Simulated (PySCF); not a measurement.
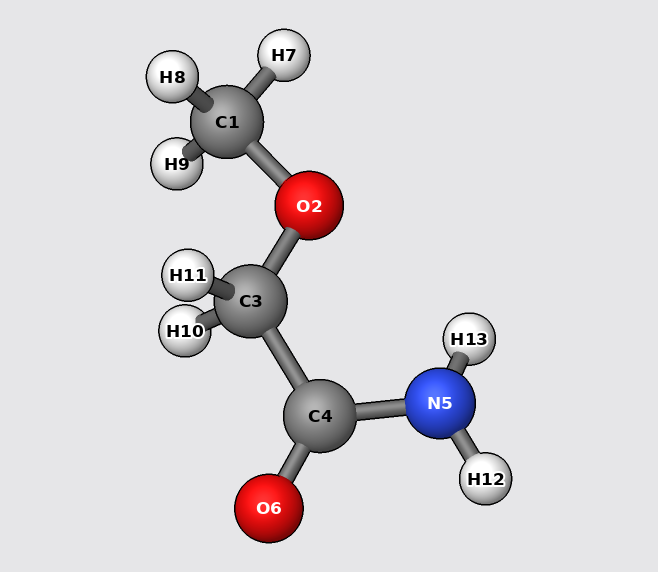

Geometry: a frame of a GFN2-xTB molecular-dynamics simulation, not a minimum. Properties computed with GIAO PBE0/pcSseg-1 NMR shielding, non-relativistic, gas phase (PySCF 2.14.0). Principal shieldings σ11 ≤ σ22 ≤ σ33, span Ω = σ33 − σ11, skew κ = 3(σiso − σ22)/Ω.

**Which O atom has the most anisotropic shielding?**

O6, with a span of 671 ppm.

Give the shielding tensors of the O atoms.

```csv
atom,σ11,σ22,σ33,σiso,Ω,κ
O2,308.4,315.5,359.4,327.8,51.0,0.72
O6,−343.6,−216.2,327.0,−77.6,670.6,0.62
```

Shieldings and span in ppm.

Cost: the PBE0/pcSseg-1 NMR shielding run behind this (13 atoms in its input) took 11 s (wall time) on one thread (processor not recorded).
